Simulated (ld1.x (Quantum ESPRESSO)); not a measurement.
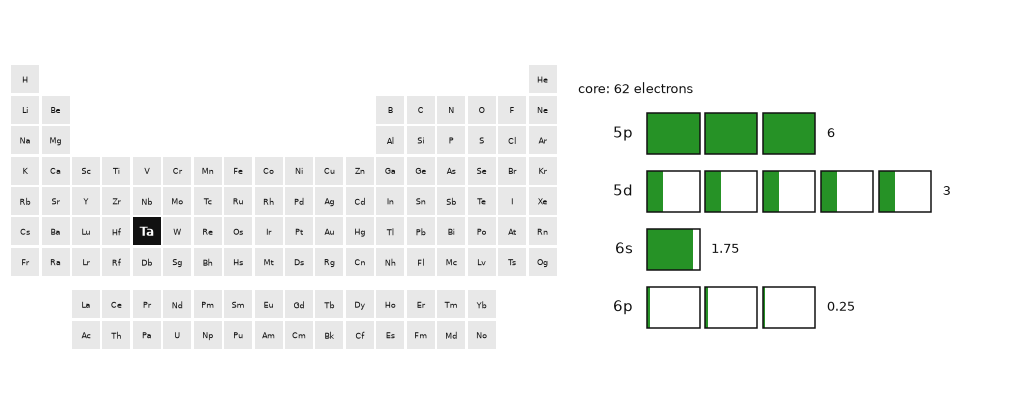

Figure 1. Left, the place of tantalum in the periodic table; right, the valence shells of the reference configuration: a box for each of the 2l + 1 orbitals, shaded by the share of the shell that is filled, with the electron count at the right.

**Ta: pseudopotential generation (part 1 of 2)**

Tantalum (Ta, Z = 73), core [Kr] 4d10 4f14 5s2, reference valence 5p6 5d3 6s1.75 6p0.25, valence charge 11. Computed at this level: TM potential, PBE, fully relativistic, made with ld1.x (Quantum ESPRESSO) 7.5.

Input:
```
 &input
   title='Ta', zed=73., rel=2, dft='PBE', iswitch=3,
   config='[Xe] 4f14 5d3 6s1.75 6p0.25', rel_dist='average',
   nld=5, rlderiv=3.05, eminld=-5.0, emaxld=5.0, deld=0.02
 /
 &inputp
   pseudotype=2, tm=.true., lloc=0,
   nlcc=.false.,
   file_pseudopw='Ta.UPF', file_wfcaegen='ae.wfc', file_wfcncgen='nc.wfc', file_beta='beta', file_chi='chi'
 /
3
5P  2  1   6.00   0.00  1.90  1.90  0.0
5D  3  2   3.00   0.00  2.40  2.40  0.0
6S  1  0   1.75   0.00  2.80  2.80  0.0
 &test
   configts(1)='5p6 5d3 6s1.75 6p0.25'
 /
```

Input of the test run:
```
 &input
   title='Ta', zed=73., rel=2, dft='PBE', iswitch=2,
   config='[Xe] 4f14 5d3 6s1.75 6p0.25', rel_dist='average'
 /
 &test
   file_pseudo='Ta.UPF', nconf=8,
   configts(1)='5p6 5d3 6s1.75 6p0.25',
   configts(2)='5p6 5d3 6s2 6p0',
   configts(3)='5p6 5d3 6s1 6p0',
   configts(4)='5p6 5d3 6s0 6p0',
   configts(5)='5p6 5d3 6s1 6p1',
   configts(6)='5p6 5d2 6s2 6p1',
   configts(7)='5p6 5d4 6s1 6p0',
   configts(8)='5p6 5d3 6s0 6p2'
 /
```

Launched with:
```bash
ld1.x < Ta.in > Ta.out
```

The program's output:
```
     Program LD1 v.7.5
     --------------------------- All-electron run ----------------------------

     Ta
     dirac relativistic calculation

     atomic number is 73.00
     dft =PBE   lsd =0 sic =0 latt =0  beta=0.20 tr2=1.0E-14
     Exchange-correlation= PBE
                           (   1   4   3   4   0   0   0)
     mesh =1273 r(mesh) = 100.43799 a.u. xmin = -7.00 dx = 0.01250
     1 Ry =  13.60569312 eV, c = 137.03599908

     n l j   nl                  e(Ry)          e(Ha)          e(eV)
     Spin orbit split results
     1 0 0.5 1S 1( 2.00)     -4944.9813     -2472.4906    -67279.8978
     2 0 0.5 2S 1( 2.00)      -849.0414      -424.5207    -11551.7973
     2 1 0.5 2P 1( 2.00)      -811.3304      -405.6652    -11038.7127
     2 1 1.5 2P 1( 4.00)      -717.9637      -358.9818     -9768.3934
     3 0 0.5 3S 1( 2.00)      -194.5103       -97.2551     -2646.4468
     3 1 0.5 3P 1( 2.00)      -177.7722       -88.8861     -2418.7141
     3 1 1.5 3P 1( 4.00)      -157.6716       -78.8358     -2145.2314
     4 0 0.5 4S 1( 2.00)       -39.6789       -19.8395      -539.8590
     4 1 0.5 4P 1( 2.00)       -32.7818       -16.3909      -446.0185
     4 1 1.5 4P 1( 4.00)       -28.1540       -14.0770      -383.0547
     3 2 1.5 3D 1( 4.00)      -129.4535       -64.7267     -1761.3046
     3 2 2.5 3D 1( 6.00)      -125.0760       -62.5380     -1701.7459
     5 0 0.5 5S 1( 2.00)        -5.3820        -2.6910       -73.2256
     5 1 0.5 5P 1( 2.00)        -3.3868        -1.6934       -46.0794
     5 1 1.5 5P 1( 4.00)        -2.7437        -1.3719       -37.3302
     4 2 1.5 4D 1( 4.00)       -16.8325        -8.4163      -229.0184
     4 2 2.5 4D 1( 6.00)       -15.9825        -7.9913      -217.4535
     4 3 2.5 4F 1( 6.00)        -1.9204        -0.9602       -26.1282
     4 3 3.5 4F 1( 8.00)        -1.7747        -0.8874       -24.1464
     5 2 1.5 5D 1( 1.20)        -0.3156        -0.1578        -4.2936
     5 2 2.5 5D 1( 1.80)        -0.2721        -0.1360        -3.7020
     6 0 0.5 6S 1( 1.75)        -0.4191        -0.2095        -5.7019
     6 1 0.5 6P 1( 0.08)        -0.1411        -0.0705        -1.9195
     6 1 1.5 6P 1( 0.17)        -0.1082        -0.0541        -1.4719
     Averaged results
     1 0     1S 1( 2.00)     -4944.9813     -2472.4906    -67279.8978
     2 0     2S 1( 2.00)      -849.0414      -424.5207    -11551.7973
     2 1     2P 1( 6.00)      -749.0859      -374.5430    -10191.8331
     3 0     3S 1( 2.00)      -194.5103       -97.2551     -2646.4468
     3 1     3P 1( 6.00)      -164.3718       -82.1859     -2236.3923
     4 0     4S 1( 2.00)       -39.6789       -19.8395      -539.8590
     4 1     4P 1( 6.00)       -29.6966       -14.8483      -404.0427
     3 2     3D 1(10.00)      -126.8270       -63.4135     -1725.5694
     5 0     5S 1( 2.00)        -5.3820        -2.6910       -73.2256
     5 1     5P 1( 6.00)        -2.9581        -1.4790       -40.2466
     4 2     4D 1(10.00)       -16.3225        -8.1613      -222.0794
     4 3     4F 1(14.00)        -1.8372        -0.9186       -24.9957
     5 2     5D 1( 3.00)        -0.2895        -0.1447        -3.9387
     6 0     6S 1( 1.75)        -0.4191        -0.2095        -5.7019
     6 1     6P 1( 0.25)        -0.1192        -0.0596        -1.6211

     final scf error:  5.7E-15 reached in  30 iterations

     Etot =  -31251.728572 Ry,  -15625.864286 Ha, -425201.428520 eV

     Ekin =   35090.767861 Ry,   17545.383930 Ha,  477434.218963 eV
     Encl =  -77952.445621 Ry,  -38976.222810 Ha,-1060597.053302 eV
     Eh   =   12244.599765 Ry,    6122.299883 Ha,  166596.266818 eV
     Exc  =    -634.650578 Ry,    -317.325289 Ha,   -8634.860999 eV

     normalization and overlap integrals

     s(1S/1S) =  1.000000  <r> =   0.0187  <r2> =    0.0005  r(max) =   0.0116
     s(2S/2S) =  1.000000  <r> =   0.0783  <r2> =    0.0073  r(max) =   0.0670
     s(2P/2P) =  1.000000  <r> =   0.0649  <r2> =    0.0052  r(max) =   0.0503
     s(2P/2P) =  1.000000  <r> =   0.0727  <r2> =    0.0064  r(max) =   0.0570
     s(3S/3S) =  1.000000  <r> =   0.2043  <r2> =    0.0478  r(max) =   0.1891
     s(3P/3P) =  1.000000  <r> =   0.1942  <r2> =    0.0440  r(max) =   0.1776
     s(3P/3P) =  1.000000  <r> =   0.2088  <r2> =    0.0506  r(max) =   0.1915
     s(4S/4S) =  1.000000  <r> =   0.4586  <r2> =    0.2377  r(max) =   0.4315
     s(4P/4P) =  1.000000  <r> =   0.4645  <r2> =    0.2458  r(max) =   0.4315
     s(4P/4P) =  1.000000  <r> =   0.4975  <r2> =    0.2818  r(max) =   0.4593
     s(3D/3D) =  1.000000  <r> =   0.1829  <r2> =    0.0393  r(max) =   0.1491
     s(3D/3D) =  1.000000  <r> =   0.1874  <r2> =    0.0411  r(max) =   0.1529
     s(5S/5S) =  1.000000  <r> =   1.1010  <r2> =    1.3637  r(max) =   0.9847
     s(5P/5P) =  1.000000  <r> =   1.2204  <r2> =    1.6909  r(max) =   1.0613
     s(5P/5P) =  1.000000  <r> =   1.3274  <r2> =    2.0034  r(max) =   1.1584
     s(4D/4D) =  1.000000  <r> =   0.5165  <r2> =    0.3096  r(max) =   0.4536
     s(4D/4D) =  1.000000  <r> =   0.5279  <r2> =    0.3233  r(max) =   0.4651
     s(4F/4F) =  1.000000  <r> =   0.6339  <r2> =    0.5114  r(max) =   0.4369
     s(4F/4F) =  1.000000  <r> =   0.6449  <r2> =    0.5307  r(max) =   0.4424
     s(5D/5D) =  1.000000  <r> =   2.1763  <r2> =    5.8332  r(max) =   1.5443
     s(5D/5D) =  1.000000  <r> =   2.2849  <r2> =    6.4666  r(max) =   1.6033
     s(6S/6S) =  1.000000  <r> =   3.2820  <r2> =   12.2976  r(max) =   2.7443
     s(6P/6P) =  1.000000  <r> =   4.5517  <r2> =   24.2765  r(max) =   3.5681
     s(6P/6P) =  1.000000  <r> =   5.0844  <r2> =   30.3590  r(max) =   3.9434

     ------------------------ End of All-electron run ------------------------

     --------------------- Generating NC pseudopotential ---------------------

      Generating local pot.: lloc=0, matching radius rcloc =   2.8000

     Fully relativistic calculation: |psi|^2

     Wfc 5P LC norm =  0.99967728 SC norm =  0.00032271 missing  0.00000002

     Wfc 5P LC norm =  0.99972481 SC norm =  0.00027510 missing  0.00000009

     Wfc 5D LC norm =  0.99989145 SC norm =  0.00010853 missing  0.00000002

     Wfc 5D LC norm =  0.99990079 SC norm =  0.00009626 missing  0.00000295

      Wfc   5P  rcut= 1.886  Using Troullier-Martins method

      Wfc   5P  rcut= 1.886  Using Troullier-Martins method

      Wfc   5D  rcut= 2.422  Using Troullier-Martins method

      Wfc   5D  rcut= 2.422  Using Troullier-Martins method

     ------------------- End of pseudopotential generation -------------------

     --------------------------- All-electron run ----------------------------

     Ta
     dirac relativistic calculation

     atomic number is 73.00
     dft =PBE   lsd =0 sic =0 latt =0  beta=0.20 tr2=1.0E-14
     Exchange-correlation= PBE
                           (   1   4   3   4   0   0   0)
     mesh =1273 r(mesh) = 100.43799 a.u. xmin = -7.00 dx = 0.01250
     1 Ry =  13.60569312 eV, c = 137.03599908

     n l j   nl                  e(Ry)          e(Ha)          e(eV)
     Spin orbit split results
     1 0 0.5 1S 1( 2.00)     -4944.9813     -2472.4906    -67279.8978
     2 0 0.5 2S 1( 2.00)      -849.0414      -424.5207    -11551.7973
     2 1 0.5 2P 1( 2.00)      -811.3304      -405.6652    -11038.7127
     2 1 1.5 2P 1( 4.00)      -717.9637      -358.9818     -9768.3934
     3 0 0.5 3S 1( 2.00)      -194.5103       -97.2551     -2646.4468
     3 1 0.5 3P 1( 2.00)      -177.7722       -88.8861     -2418.7141
     3 1 1.5 3P 1( 4.00)      -157.6716       -78.8358     -2145.2314
     4 0 0.5 4S 1( 2.00)       -39.6789       -19.8395      -539.8590
     4 1 0.5 4P 1( 2.00)       -32.7818       -16.3909      -446.0185
     4 1 1.5 4P 1( 4.00)       -28.1540       -14.0770      -383.0547
     3 2 1.5 3D 1( 4.00)      -129.4535       -64.7267     -1761.3046
     3 2 2.5 3D 1( 6.00)      -125.0760       -62.5380     -1701.7459
     5 0 0.5 5S 1( 2.00)        -5.3820        -2.6910       -73.2256
     5 1 0.5 5P 1( 2.00)        -3.3868        -1.6934       -46.0794
     5 1 1.5 5P 1( 4.00)        -2.7437        -1.3719       -37.3302
     4 2 1.5 4D 1( 4.00)       -16.8325        -8.4163      -229.0184
     4 2 2.5 4D 1( 6.00)       -15.9825        -7.9913      -217.4535
     4 3 2.5 4F 1( 6.00)        -1.9204        -0.9602       -26.1282
     4 3 3.5 4F 1( 8.00)        -1.7747        -0.8874       -24.1464
     5 2 1.5 5D 1( 1.20)        -0.3156        -0.1578        -4.2936
     5 2 2.5 5D 1( 1.80)        -0.2721        -0.1360        -3.7020
     6 0 0.5 6S 1( 1.75)        -0.4191        -0.2095        -5.7019
     6 1 0.5 6P 1( 0.08)        -0.1411        -0.0705        -1.9195
     6 1 1.5 6P 1( 0.17)        -0.1082        -0.0541        -1.4719
     Averaged results
     1 0     1S 1( 2.00)     -4944.9813     -2472.4906    -67279.8978
     2 0     2S 1( 2.00)      -849.0414      -424.5207    -11551.7973
     2 1     2P 1( 6.00)      -749.0859      -374.5430    -10191.8331
     3 0     3S 1( 2.00)      -194.5103       -97.2551     -2646.4468
     3 1     3P 1( 6.00)      -164.3718       -82.1859     -2236.3923
     4 0     4S 1( 2.00)       -39.6789       -19.8395      -539.8590
     4 1     4P 1( 6.00)       -29.6966       -14.8483      -404.0427
     3 2     3D 1(10.00)      -126.8270       -63.4135     -1725.5694
     5 0     5S 1( 2.00)        -5.3820        -2.6910       -73.2256
     5 1     5P 1( 6.00)        -2.9581        -1.4790       -40.2466
     4 2     4D 1(10.00)       -16.3225        -8.1613      -222.0794
     4 3     4F 1(14.00)        -1.8372        -0.9186       -24.9957
     5 2     5D 1( 3.00)        -0.2895        -0.1447        -3.9387
     6 0     6S 1( 1.75)        -0.4191        -0.2095        -5.7019
     6 1     6P 1( 0.25)        -0.1192        -0.0596        -1.6211

     final scf error:  5.7E-15 reached in  30 iterations

     Etot =  -31251.728572 Ry,  -15625.864286 Ha, -425201.428520 eV

     Ekin =   35090.767861 Ry,   17545.383930 Ha,  477434.218963 eV
     Encl =  -77952.445621 Ry,  -38976.222810 Ha,-1060597.053302 eV
     Eh   =   12244.599765 Ry,    6122.299883 Ha,  166596.266818 eV
     Exc  =    -634.650578 Ry,    -317.325289 Ha,   -8634.860999 eV

     normalization and overlap integrals

     s(1S/1S) =  1.000000  <r> =   0.0187  <r2> =    0.0005  r(max) =   0.0116
     s(2S/2S) =  1.000000  <r> =   0.0783  <r2> =    0.0073  r(max) =   0.0670
     s(2P/2P) =  1.000000  <r> =   0.0649  <r2> =    0.0052  r(max) =   0.0503
     s(2P/2P) =  1.000000  <r> =   0.0727  <r2> =    0.0064  r(max) =   0.0570
     s(3S/3S) =  1.000000  <r> =   0.2043  <r2> =    0.0478  r(max) =   0.1891
     s(3P/3P) =  1.000000  <r> =   0.1942  <r2> =    0.0440  r(max) =   0.1776
     s(3P/3P) =  1.000000  <r> =   0.2088  <r2> =    0.0506  r(max) =   0.1915
     s(4S/4S) =  1.000000  <r> =   0.4586  <r2> =    0.2377  r(max) =   0.4315
     s(4P/4P) =  1.000000  <r> =   0.4645  <r2> =    0.2458  r(max) =   0.4315
     s(4P/4P) =  1.000000  <r> =   0.4975  <r2> =    0.2818  r(max) =   0.4593
     s(3D/3D) =  1.000000  <r> =   0.1829  <r2> =    0.0393  r(max) =   0.1491
     s(3D/3D) =  1.000000  <r> =   0.1874  <r2> =    0.0411  r(max) =   0.1529
     s(5S/5S) =  1.000000  <r> =   1.1010  <r2> =    1.3637  r(max) =   0.9847
     s(5P/5P) =  1.000000  <r> =   1.2204  <r2> =    1.6909  r(max) =   1.0613
     s(5P/5P) =  1.000000  <r> =   1.3274  <r2> =    2.0034  r(max) =   1.1584
     s(4D/4D) =  1.000000  <r> =   0.5165  <r2> =    0.3096  r(max) =   0.4536
     s(4D/4D) =  1.000000  <r> =   0.5279  <r2> =    0.3233  r(max) =   0.4651
     s(4F/4F) =  1.000000  <r> =   0.6339  <r2> =    0.5114  r(max) =   0.4369
     s(4F/4F) =  1.000000  <r> =   0.6449  <r2> =    0.5307  r(max) =   0.4424
     s(5D/5D) =  1.000000  <r> =   2.1763  <r2> =    5.8332  r(max) =   1.5443
     s(5D/5D) =  1.000000  <r> =   2.2849  <r2> =    6.4666  r(max) =   1.6033
     s(6S/6S) =  1.000000  <r> =   3.2820  <r2> =   12.2976  r(max) =   2.7443
     s(6P/6P) =  1.000000  <r> =   4.5517  <r2> =   24.2765  r(max) =   3.5681
     s(6P/6P) =  1.000000  <r> =   5.0844  <r2> =   30.3590  r(max) =   3.9434

     ------------------------ End of All-electron run ------------------------

     Computing logarithmic derivative in   3.05204

       Warning: n=2, l=1 expected 0 nodes, found 1
       Setting wfc to zero for this iteration
       (This warning will only be printed once per wavefunction)

     Message from routine run_pseudo:
     Warning: convergence not achieved
     Computing logarithmic derivative in   3.05204
     Computing the partial wave expansion
       no projector for channel:   0
     R is outside the sphere for l=    1 j= 0.50
     R is outside the sphere for l=    1 j= 1.50
     R is outside the sphere for l=    2 j= 1.50
     R is outside the sphere for l=    2 j= 2.50

     ---------------------- Testing the pseudopotential ----------------------

     Ta
     dirac relativistic calculation

     atomic number is 73.00   valence charge is 11.00
     dft =PBE   lsd =0 sic =0 latt =0  beta=0.20 tr2=1.0E-14
     mesh =1273 r(mesh) = 100.43799 xmin = -7.00 dx = 0.01250

     n l  j  nl             e AE (Ry)       e PS (Ry)    De AE-PS (Ry)
     2 1 0.5 5P   1( 2.00)       -3.38677       -3.38677       -0.00000
     2 1 1.5 5P   1( 4.00)       -2.74372       -2.74372        0.00001
     3 2 1.5 5D   1( 1.20)       -0.31557       -0.31557       -0.00000
     3 2 2.5 5D   1( 1.80)       -0.27209       -0.27210        0.00000
     1 0 0.5 6S   1( 1.75)       -0.41908       -0.41909        0.00000
     3 1 0.5 6P   1( 0.08)       -0.14108       -0.09948       -0.04161  !
     3 1 1.5 6P   1( 0.17)       -0.10819       -0.08438       -0.02381  !

     eps = 5.2E-14  iter =201

     Etot =  -31251.728572 Ry,  -15625.864286 Ha, -425201.428520 eV
     Etotps =   -75.825328 Ry,     -37.912664 Ha,   -1031.656138 eV

     Ekin =      29.251094 Ry,      14.625547 Ha,     397.981403 eV
     Encl =    -101.415235 Ry,     -50.707617 Ha,   -1379.824564 eV
     Ehrt =      59.316908 Ry,      29.658454 Ha,     807.047646 eV
     Ecxc =      -9.624814 Ry,      -4.812407 Ha,    -130.952269 eV
     Epseu=     -53.353280 Ry,     -26.676640 Ha,    -725.908353 eV

     ---------------------- End of pseudopotential test ----------------------
```

Output of the test run (extracts):
```
     ---------------------- Testing the pseudopotential ----------------------

     Ta
     dirac relativistic calculation

     atomic number is 73.00   valence charge is 11.00
     dft =PBE   lsd =0 sic =0 latt =0  beta=0.20 tr2=1.0E-14
     mesh =1273 r(mesh) = 100.43799 xmin = -7.00 dx = 0.01250

     n l  j  nl             e AE (Ry)       e PS (Ry)    De AE-PS (Ry)
     2 1 0.5 5P   1( 2.00)       -3.38677       -3.38677       -0.00000
     2 1 1.5 5P   1( 4.00)       -2.74372       -2.74372        0.00001
     3 2 1.5 5D   1( 1.20)       -0.31557       -0.31557       -0.00000
     3 2 2.5 5D   1( 1.80)       -0.27209       -0.27210        0.00000
     1 0 0.5 6S   1( 1.75)       -0.41908       -0.41909        0.00000
     3 1 0.5 6P   1( 0.08)       -0.14108       -0.09948       -0.04161  !
     3 1 1.5 6P   1( 0.17)       -0.10819       -0.08438       -0.02381  !

     eps = 9.8E-15  iter = 40

     Etot =  -31251.728572 Ry,  -15625.864286 Ha, -425201.428520 eV
     Etotps =   -75.825328 Ry,     -37.912664 Ha,   -1031.656138 eV

     Ekin =      29.251094 Ry,      14.625547 Ha,     397.981403 eV
     Encl =    -101.415235 Ry,     -50.707617 Ha,   -1379.824564 eV
     Ehrt =      59.316908 Ry,      29.658454 Ha,     807.047646 eV
     Ecxc =      -9.624814 Ry,      -4.812407 Ha,    -130.952269 eV
     Epseu=     -53.353280 Ry,     -26.676640 Ha,    -725.908353 eV

     ---------------------- End of pseudopotential test ----------------------

     ---------------------- Testing the pseudopotential ----------------------

     Ta
     dirac relativistic calculation

     atomic number is 73.00   valence charge is 11.00
     dft =PBE   lsd =0 sic =0 latt =0  beta=0.20 tr2=1.0E-14
     mesh =1273 r(mesh) = 100.43799 xmin = -7.00 dx = 0.01250

     n l  j  nl             e AE (Ry)       e PS (Ry)    De AE-PS (Ry)
     2 1 0.5 5P   1( 2.00)       -3.35793       -3.35038       -0.00754  !
     2 1 1.5 5P   1( 4.00)       -2.71489       -2.70712       -0.00777  !
     3 2 1.5 5D   1( 1.20)       -0.29042       -0.28272       -0.00769  !
     3 2 2.5 5D   1( 1.80)       -0.24748       -0.23991       -0.00758  !
     1 0 0.5 6S   1( 2.00)       -0.40025       -0.39392       -0.00634  !
     3 1 0.5 6P   1( 0.00)       -0.12604       -0.08121       -0.04483  !
     3 1 1.5 6P   1( 0.00)       -0.09407       -0.06656       -0.02751  !

     eps = 2.1E-12  iter =201

     Etot =  -31251.802981 Ry,  -15625.901490 Ha, -425202.440895 eV
     Etotps =   -75.906752 Ry,     -37.953376 Ha,   -1032.763978 eV
     dEtot_ae =      -0.074408 Ry
     dEtot_ps =      -0.081425 Ry,   Delta E=       0.007017 Ry

     Ekin =      29.129123 Ry,      14.564562 Ha,     396.321910 eV
     Encl =    -101.857693 Ry,     -50.928847 Ha,   -1385.844514 eV
     Ehrt =      59.695524 Ry,      29.847762 Ha,     812.198974 eV
     Ecxc =      -9.661543 Ry,      -4.830772 Ha,    -131.451993 eV
     Epseu=     -53.212163 Ry,     -26.606081 Ha,    -723.988354 eV

     ---------------------- End of pseudopotential test ----------------------

     ---------------------- Testing the pseudopotential ----------------------

     Ta
     dirac relativistic calculation

     atomic number is 73.00   valence charge is 11.00
     dft =PBE   lsd =0 sic =0 latt =0  beta=0.20 tr2=1.0E-14
     mesh =1273 r(mesh) = 100.43799 xmin = -7.00 dx = 0.01250

     n l  j  nl             e AE (Ry)       e PS (Ry)    De AE-PS (Ry)
     2 1 0.5 5P   1( 2.00)       -3.88786       -3.87258       -0.01528  !
     2 1 1.5 5P   1( 4.00)       -3.24540       -3.23106       -0.01434  !
     3 2 1.5 5D   1( 1.20)       -0.79908       -0.78843       -0.01065  !
     3 2 2.5 5D   1( 1.80)       -0.75212       -0.74171       -0.01041  !
     1 0 0.5 6S   1( 1.00)       -0.85395       -0.84671       -0.00724  !
     3 1 0.5 6P   1( 0.00)       -0.52405       -0.44816       -0.07589  !
     3 1 1.5 6P   1( 0.00)       -0.47184       -0.42179       -0.05005  !

     eps = 1.1E-11  iter =201

     Etot =  -31251.180338 Ry,  -15625.590169 Ha, -425193.969410 eV
     Etotps =   -75.290888 Ry,     -37.645444 Ha,   -1024.384717 eV
     dEtot_ae =       0.548235 Ry
     dEtot_ps =       0.534440 Ry,   Delta E=       0.013795 Ry

     Ekin =      29.528413 Ry,      14.764207 Ha,     401.754527 eV
     Encl =     -95.857650 Ry,     -47.928825 Ha,   -1304.209764 eV
     Ehrt =      54.263077 Ry,      27.131539 Ha,     738.286779 eV
     Ecxc =      -9.325287 Ry,      -4.662643 Ha,    -126.876991 eV
     Epseu=     -53.899442 Ry,     -26.949721 Ha,    -733.339268 eV

     ---------------------- End of pseudopotential test ----------------------
```

(Continued in part 2.) Outcome of the run: generated; the pseudo-atom misses its reference levels by up to 0.57 eV (6p, which has no pseudo-wave of its own); ld1.x warns of wrong node counts.

The calculation behind this took 4.4 s of wall time on one thread (processor not recorded).
